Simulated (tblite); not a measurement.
# Saddle-point search of C6H10Cl2O

The run: saddle-point search of C6H10Cl2O, SMILES Cl[C@@H]1CC[C@H](Cl)COC1. Method and program: GFN2-xTB saddle search (eigenvector following) and harmonic vibrations, gas phase (tblite 0.8.0).

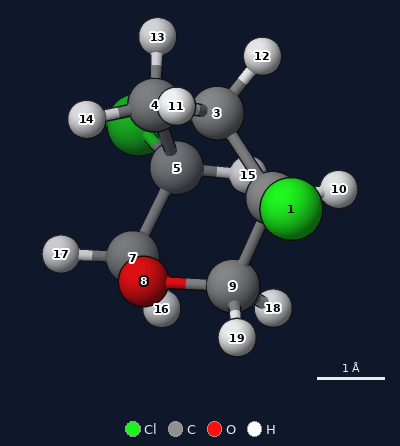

Fig. 1: The starting structure (ball-and-stick view, seen at a tilt; atoms are numbered from 1 in the order of the input).

### Results in brief

- outcome: converged
- total energy: −846.6310 eV
- point group: C1
- hardware: 1 CPU thread, shared host
- wall time: 7.6 s
- peak memory: 0.19 GiB

### Input
```
{"job": {"xc": "GFN2-xTB", "basis": "xTB", "kind": "saddle"}, "charge": 0, "multiplicity": 1}
Cl    -3.176676     0.345729     0.653407
C     -1.575725     0.311148    -0.176726
C     -1.069419    -1.137771    -0.045996
C      0.451799    -1.402775    -0.041690
C      1.283591    -0.275745    -0.637689
Cl     2.828258    -0.885924    -1.274072
C      1.548780     0.768795     0.450550
O      0.382736     1.004045     1.196029
C     -0.681114     1.442360     0.396261
H     -1.800343     0.542593    -1.223804
H     -1.461459    -1.529737     0.894219
H     -1.530296    -1.739089    -0.836151
H      0.630579    -2.322589    -0.604877
H      0.785811    -1.550643     0.989342
H      0.764512     0.171559    -1.486481
H      1.903189     1.705478    -0.005258
H      2.288602     0.406150     1.169834
H     -0.290327     2.041755    -0.444405
H     -1.282498     2.104659     1.027506
```

The first line tells a small driver script what to run in tblite; the rest is the geometry in Å.

Command:
```bash
OMP_NUM_THREADS=1 python <driver script> task.json out
```

### Log
```
step      E/eV     max force
  0    -846.61947   0.2272
  1    -846.64076   0.1517
  2    -846.63997   0.2189
  3    -846.63532   0.2019
  4    -846.63050   0.2486
  5    -846.62602   0.1288
  6    -846.63093   0.0288
  7    -846.63096   0.0054
  8    -846.63097   0.0014
lowest wavenumbers (cm-1): -95.3 76.6 130.8 222.6 244.5 282.1
```

### Trajectory as extended XYZ (Å, eV, eV/Å), 9 frames, from step=0 to step=8
```
19
Properties=species:S:1:pos:R:3:forces:R:3 step=0 energy=-846.61947
Cl   -3.1767    0.3457    0.6534    0.0720   0.1100  -0.1340
C    -1.5757    0.3111   -0.1767    0.0450  -0.0810  -0.0740
C    -1.0694   -1.1378   -0.0460   -0.0350  -0.1140   0.1820
C     0.4518   -1.4028   -0.0417   -0.0390  -0.0970  -0.0430
C     1.2836   -0.2757   -0.6377   -0.1400  -0.0200   0.0880
Cl    2.8283   -0.8859   -1.2741    0.1080  -0.0140   0.0120
C     1.5488    0.7688    0.4506    0.0390   0.0220   0.0030
O     0.3827    1.0040    1.1960    0.0300   0.0890  -0.0800
C    -0.6811    1.4424    0.3963   -0.1410   0.0310  -0.0090
H    -1.8003    0.5426   -1.2238    0.0010  -0.0150   0.0920
H    -1.4615   -1.5297    0.8942    0.0490   0.0020   0.0350
H    -1.5303   -1.7391   -0.8362    0.0000   0.2270  -0.0100
H     0.6306   -2.3226   -0.6049    0.0390   0.0610   0.1050
H     0.7858   -1.5506    0.9893    0.0100  -0.0750  -0.1330
H     0.7645    0.1716   -1.4865    0.0270   0.0080  -0.0950
H     1.9032    1.7055   -0.0053    0.1010  -0.0160   0.0380
H     2.2886    0.4062    1.1698   -0.0060   0.0020  -0.0990
H    -0.2903    2.0418   -0.4444   -0.1090  -0.0360   0.1400
H    -1.2825    2.1047    1.0275   -0.0510  -0.0840  -0.0180
19
Properties=species:S:1:pos:R:3:forces:R:3 step=1 energy=-846.64076
Cl   -3.1752    0.3540    0.6641    0.0120   0.0370  -0.0720
C    -1.5734    0.3123   -0.1581    0.0140  -0.0350  -0.0300
C    -1.0729   -1.1415   -0.0632   -0.0530  -0.0960   0.0470
C     0.4464   -1.4027   -0.0210   -0.0190  -0.0470  -0.0250
C     1.2853   -0.2937   -0.6414   -0.0400  -0.0050   0.0170
Cl    2.8496   -0.9306   -1.2221    0.0110   0.0040   0.0030
C     1.5553    0.7825    0.4155    0.0080   0.0020  -0.0050
O     0.4078    1.0305    1.1856   -0.0050   0.0380  -0.0540
C    -0.6918    1.4477    0.4233   -0.0330   0.0300   0.0130
H    -1.8026    0.5584   -1.1988    0.0240  -0.0070   0.0190
H    -1.4984   -1.5882    0.8393    0.0480   0.0480  -0.0450
H    -1.5027   -1.6828   -0.9140    0.0390   0.1090   0.0980
H     0.6398   -2.3417   -0.5444    0.0020   0.0410   0.0430
H     0.7666   -1.5214    1.0166    0.0000  -0.0210  -0.0580
H     0.7903    0.1259   -1.5210    0.0210  -0.0170  -0.0030
H     1.9106    1.7077   -0.0629    0.0200  -0.0130   0.0120
H     2.3105    0.4333    1.1245   -0.0040   0.0050  -0.0410
H    -0.3449    2.0806   -0.4097   -0.0560  -0.0160   0.0910
H    -1.3002    2.0698    1.0877    0.0110  -0.0580  -0.0090
19
Properties=species:S:1:pos:R:3:forces:R:3 step=2 energy=-846.63997
Cl   -3.1725    0.3507    0.6788   -0.0010   0.0100  -0.0470
C    -1.5728    0.3153   -0.1466   -0.0010  -0.0390  -0.0240
C    -1.0749   -1.1435   -0.0935   -0.0570  -0.1230   0.0260
C     0.4421   -1.3986    0.0078   -0.0280  -0.0690  -0.0010
C     1.2881   -0.3117   -0.6438   -0.0110  -0.0110   0.0280
Cl    2.8533   -0.9702   -1.2023   -0.0080   0.0050   0.0000
C     1.5634    0.7919    0.3850    0.0000  -0.0090  -0.0050
O     0.4307    1.0380    1.1780   -0.0140   0.0270  -0.0440
C    -0.6942    1.4466    0.4488    0.0060   0.0320   0.0150
H    -1.8079    0.5835   -1.1802    0.0290  -0.0110   0.0070
H    -1.5397   -1.6383    0.7673    0.0810   0.0980  -0.1290
H    -1.4610   -1.6400   -0.9943    0.0760   0.0950   0.1820
H     0.6530   -2.3628   -0.4641   -0.0280   0.0960   0.0490
H     0.7348   -1.4685    1.0598   -0.0250  -0.0020  -0.1060
H     0.7993    0.0850   -1.5375    0.0070  -0.0180   0.0140
H     1.9005    1.7119   -0.1164   -0.0120  -0.0210   0.0080
H     2.3380    0.4645    1.0840   -0.0160   0.0100  -0.0350
H    -0.3800    2.1083   -0.3745   -0.0330  -0.0160   0.0790
H    -1.3002    2.0378    1.1437    0.0350  -0.0540  -0.0160
19
Properties=species:S:1:pos:R:3:forces:R:3 step=3 energy=-846.63532
Cl   -3.1619    0.3355    0.7295    0.0100  -0.0050  -0.0450
C    -1.5801    0.3189   -0.1329   -0.0090  -0.0590  -0.0340
C    -1.0753   -1.1406   -0.1320   -0.0500  -0.0870   0.0490
C     0.4353   -1.3918    0.0298   -0.0360  -0.0500   0.0120
C     1.2985   -0.3312   -0.6422    0.0030  -0.0020   0.0060
Cl    2.8679   -1.0189   -1.1602   -0.0420   0.0230   0.0030
C     1.5686    0.8010    0.3580    0.0200  -0.0060  -0.0110
O     0.4478    1.0408    1.1690    0.0000   0.0130  -0.0240
C    -0.6950    1.4438    0.4669    0.0140   0.0060   0.0040
H    -1.8403    0.6136   -1.1539    0.0310  -0.0290   0.0260
H    -1.5725   -1.6795    0.6832    0.0740   0.0960  -0.1320
H    -1.4139   -1.5972   -1.0714    0.0680   0.0890   0.1680
H     0.6575   -2.3736   -0.3966   -0.0300   0.0700   0.0310
H     0.6946   -1.4204    1.0925   -0.0210   0.0020  -0.1090
H     0.8242    0.0413   -1.5551    0.0170  -0.0240   0.0430
H     1.8787    1.7172   -0.1685   -0.0210  -0.0370   0.0200
H     2.3629    0.5036    1.0491   -0.0300   0.0130  -0.0400
H    -0.4056    2.1224   -0.3493   -0.0050   0.0090   0.0310
H    -1.2915    2.0152    1.1840    0.0080  -0.0240   0.0040
19
Properties=species:S:1:pos:R:3:forces:R:3 step=4 energy=-846.63050
Cl   -3.1467    0.3140    0.7834    0.0280  -0.0060  -0.0450
C    -1.5858    0.3211   -0.1193   -0.0180  -0.0610  -0.0270
C    -1.0729   -1.1360   -0.1675   -0.0810  -0.1130   0.0300
C     0.4284   -1.3862    0.0514   -0.0410  -0.0530   0.0130
C     1.3075   -0.3500   -0.6378   -0.0020   0.0060   0.0230
Cl    2.8761   -1.0592   -1.1248   -0.0250   0.0160   0.0000
C     1.5735    0.8078    0.3348    0.0150  -0.0030  -0.0080
O     0.4631    1.0462    1.1601    0.0000   0.0080  -0.0170
C    -0.6942    1.4428    0.4796    0.0040   0.0050   0.0020
H    -1.8740    0.6364   -1.1267    0.0250  -0.0280   0.0360
H    -1.6026   -1.7170    0.5986    0.0930   0.1180  -0.1610
H    -1.3634   -1.5503   -1.1438    0.0770   0.0960   0.2160
H     0.6574   -2.3834   -0.3332   -0.0270   0.0670   0.0190
H     0.6561   -1.3776    1.1213   -0.0170   0.0000  -0.1030
H     0.8434    0.0010   -1.5637    0.0050  -0.0120   0.0220
H     1.8597    1.7181   -0.2148   -0.0190  -0.0370   0.0190
H     2.3829    0.5383    1.0192   -0.0240   0.0090  -0.0330
H    -0.4251    2.1355   -0.3318    0.0000  -0.0030   0.0190
H    -1.2833    1.9985    1.2150    0.0070  -0.0100  -0.0050
19
Properties=species:S:1:pos:R:3:forces:R:3 step=5 energy=-846.62602
Cl   -3.1225    0.2819    0.8750    0.0830  -0.0120  -0.0740
C    -1.6008    0.3237   -0.0998   -0.0400  -0.0610  -0.0430
C    -1.0709   -1.1259   -0.2047   -0.0790   0.0400   0.0690
C     0.4186   -1.3808    0.0566   -0.0070   0.0420  -0.0220
C     1.3252   -0.3685   -0.6305    0.0220   0.0210  -0.0690
Cl    2.9060   -1.1101   -1.0475   -0.1110   0.0650   0.0060
C     1.5737    0.8157    0.3162    0.0460  -0.0090  -0.0200
O     0.4701    1.0519    1.1496    0.0060  -0.0200   0.0010
C    -0.6961    1.4430    0.4831   -0.0040  -0.0330  -0.0140
H    -1.9386    0.6607   -1.0869    0.0390  -0.0620   0.1030
H    -1.6169   -1.7405    0.5149    0.0000   0.0230  -0.0570
H    -1.3222   -1.5008   -1.2010    0.0270   0.0650   0.0430
H     0.6456   -2.3826   -0.3042    0.0050  -0.0630  -0.0300
H     0.6179   -1.3559    1.1277    0.0200   0.0090   0.0310
H     0.8926   -0.0409   -1.5835    0.0480  -0.0400   0.1030
H     1.8351    1.7194   -0.2561   -0.0110  -0.0370   0.0230
H     2.3964    0.5781    0.9970   -0.0320   0.0090  -0.0300
H    -0.4395    2.1335   -0.3312    0.0200   0.0310  -0.0430
H    -1.2737    1.9982    1.2254   -0.0320   0.0320   0.0240
19
Properties=species:S:1:pos:R:3:forces:R:3 step=6 energy=-846.63093
Cl   -3.1219    0.2918    0.8512    0.0010   0.0000  -0.0040
C    -1.5944    0.3172   -0.1028   -0.0020   0.0030  -0.0030
C    -1.0696   -1.1323   -0.1817    0.0010   0.0010   0.0020
C     0.4244   -1.3853    0.0570    0.0050   0.0000  -0.0050
C     1.3088   -0.3524   -0.6292    0.0070   0.0000  -0.0080
Cl    2.8777   -1.0638   -1.1123   -0.0230   0.0120   0.0040
C     1.5737    0.8075    0.3395    0.0100   0.0000  -0.0030
O     0.4602    1.0545    1.1580   -0.0020   0.0060  -0.0110
C    -0.6919    1.4453    0.4655    0.0010   0.0100   0.0020
H    -1.9192    0.6350   -1.0969    0.0030  -0.0040   0.0050
H    -1.6126   -1.7366    0.5460    0.0010   0.0030  -0.0010
H    -1.3288   -1.5140   -1.1718    0.0000   0.0000   0.0030
H     0.6524   -2.3818   -0.3245   -0.0020   0.0050   0.0030
H     0.6424   -1.3748    1.1259   -0.0010   0.0010  -0.0090
H     0.8474   -0.0034   -1.5575    0.0110  -0.0090   0.0250
H     1.8636    1.7135   -0.2133   -0.0040  -0.0140   0.0090
H     2.3799    0.5393    1.0271   -0.0140   0.0040  -0.0120
H    -0.4137    2.1132   -0.3635   -0.0040  -0.0070   0.0150
H    -1.2783    2.0270    1.1834    0.0110  -0.0110  -0.0120
19
Properties=species:S:1:pos:R:3:forces:R:3 step=7 energy=-846.63096
Cl   -3.1167    0.2880    0.8633   -0.0010   0.0010   0.0020
C    -1.5957    0.3164   -0.1006    0.0020   0.0030   0.0020
C    -1.0692   -1.1321   -0.1852    0.0010   0.0000   0.0000
C     0.4238   -1.3847    0.0579    0.0010   0.0000   0.0000
C     1.3091   -0.3524   -0.6276    0.0010   0.0000  -0.0010
Cl    2.8764   -1.0630   -1.1121    0.0000   0.0000  -0.0010
C     1.5744    0.8072    0.3406    0.0000   0.0010   0.0010
O     0.4601    1.0567    1.1570    0.0000   0.0020  -0.0020
C    -0.6912    1.4456    0.4624    0.0000   0.0020   0.0010
H    -1.9274    0.6346   -1.0920   -0.0010   0.0010  -0.0020
H    -1.6144   -1.7403    0.5375   -0.0010  -0.0020   0.0010
H    -1.3241   -1.5093   -1.1779    0.0000  -0.0010  -0.0020
H     0.6527   -2.3816   -0.3212    0.0000  -0.0010   0.0000
H     0.6389   -1.3724    1.1271    0.0010   0.0000   0.0020
H     0.8473   -0.0030   -1.5546    0.0000   0.0000   0.0010
H     1.8665    1.7120   -0.2122    0.0000  -0.0010   0.0010
H     2.3788    0.5382    1.0292   -0.0020   0.0000  -0.0010
H    -0.4122    2.1095   -0.3690   -0.0010  -0.0030   0.0040
H    -1.2769    2.0307    1.1774    0.0020  -0.0030  -0.0040
19
Properties=species:S:1:pos:R:3:forces:R:3 step=8 energy=-846.63097
Cl   -3.1177    0.2893    0.8605    0.0000   0.0000   0.0000
C    -1.5952    0.3164   -0.1014    0.0000   0.0000   0.0000
C    -1.0692   -1.1325   -0.1841    0.0000   0.0000   0.0000
C     0.4242   -1.3849    0.0578    0.0000   0.0000   0.0000
C     1.3086   -0.3519   -0.6278    0.0000   0.0000  -0.0010
Cl    2.8755   -1.0615   -1.1147   -0.0010   0.0010   0.0000
C     1.5744    0.8069    0.3411    0.0010   0.0000   0.0000
O     0.4599    1.0566    1.1572    0.0000   0.0000   0.0000
C    -0.6912    1.4455    0.4623    0.0000   0.0000   0.0000
H    -1.9255    0.6341   -1.0936    0.0000   0.0000   0.0000
H    -1.6138   -1.7394    0.5401    0.0000   0.0000   0.0000
H    -1.3252   -1.5112   -1.1760    0.0000   0.0000   0.0000
H     0.6532   -2.3815   -0.3219    0.0000   0.0000   0.0000
H     0.6400   -1.3729    1.1269    0.0000   0.0000   0.0000
H     0.8456   -0.0015   -1.5540    0.0010   0.0000   0.0010
H     1.8675    1.7118   -0.2109    0.0000  -0.0010   0.0010
H     2.3782    0.5368    1.0300   -0.0010   0.0000  -0.0010
H    -0.4120    2.1096   -0.3687    0.0000   0.0000   0.0000
H    -1.2771    2.0303    1.1771    0.0000   0.0000   0.0000
```

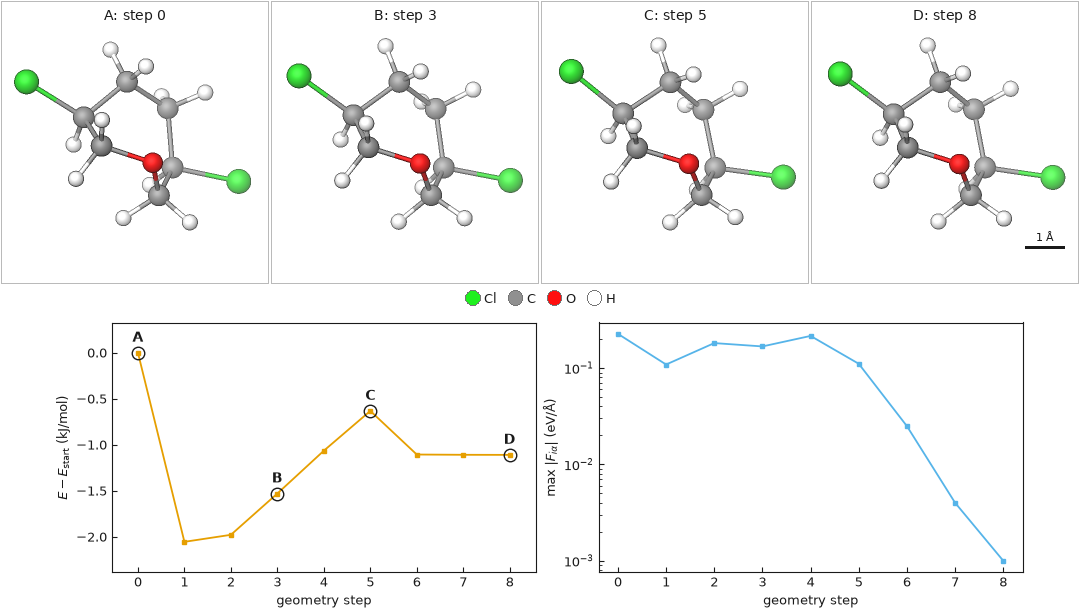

Fig. 2: Frames of the saddle-point search (ball-and-stick view, seen at a tilt) above the curves, on which the letters mark them (steps are counted from 0).

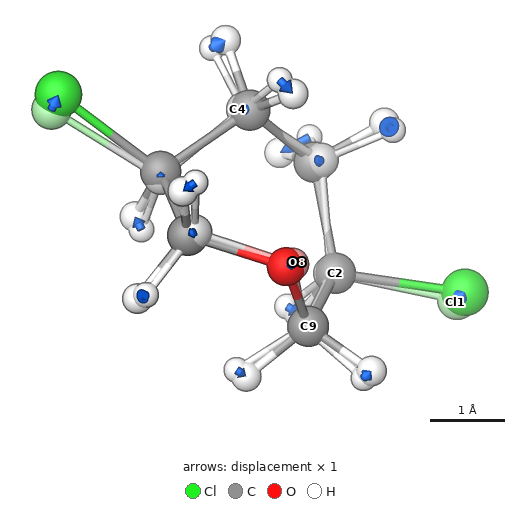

Fig. 3: Start (faint) and end (solid) with the displacements as blue arrows, at true length (ball-and-stick view, seen at a tilt). The two geometries are laid on each other by the best rigid fit. After 8 geometry steps the energy has fallen by 1.11 kJ/mol. The largest force component goes from 0.23 to 0.001 eV/Å. H12 moves most after the best rigid fit: 0.46 Å. By element the largest moves are H 0.46 Å, Cl 0.24 Å, C 0.14 Å, O 0.10 Å. Among the contacts that change: C3–C4 1.544 → 1.534 Å, C5–Cl6 1.779 → 1.788 Å. Among the angles that change: C3–C2–C9 117.7° → 120.2°, C2–C9–O8 114.9° → 117.2°, C7–O8–C9 112.3° → 114.4°. (Atoms are counted from 1 in the order of the input.)

Hardware used: one thread of Arm Neoverse N1. The machine was shared with other jobs.
